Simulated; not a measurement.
# States layer by layer in three layers of bismuthene

The density of states of three layers of bismuthene, projected onto the atoms of each layer (PBE-D3(BJ), 42 × 42 k-points in the plane). Symbols along the top name the layers, the dashed line is the Fermi level. The brightest or darkest 1 % of values share one colour.

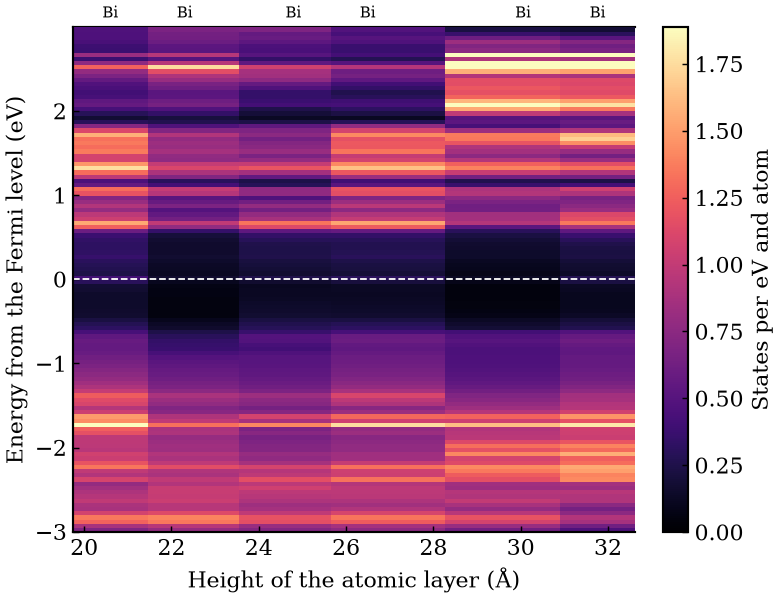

Within 1 eV of the Fermi level the lowest layer holds 0.48 states per eV and atom, the topmost 0.42 and the middle one 0.45. Spin–orbit coupling is left out. The sheet is a model: the run doesn't tell whether it can be made.

Values given without a source come from calculations.

Measured cost: 7.7 min on 4 threads of Arm Neoverse V1, shared host (SCF, bands and DOS, PBE-D3(BJ), Bi, 6 atoms, k-mesh 42×42×1, cutoff 420 eV).
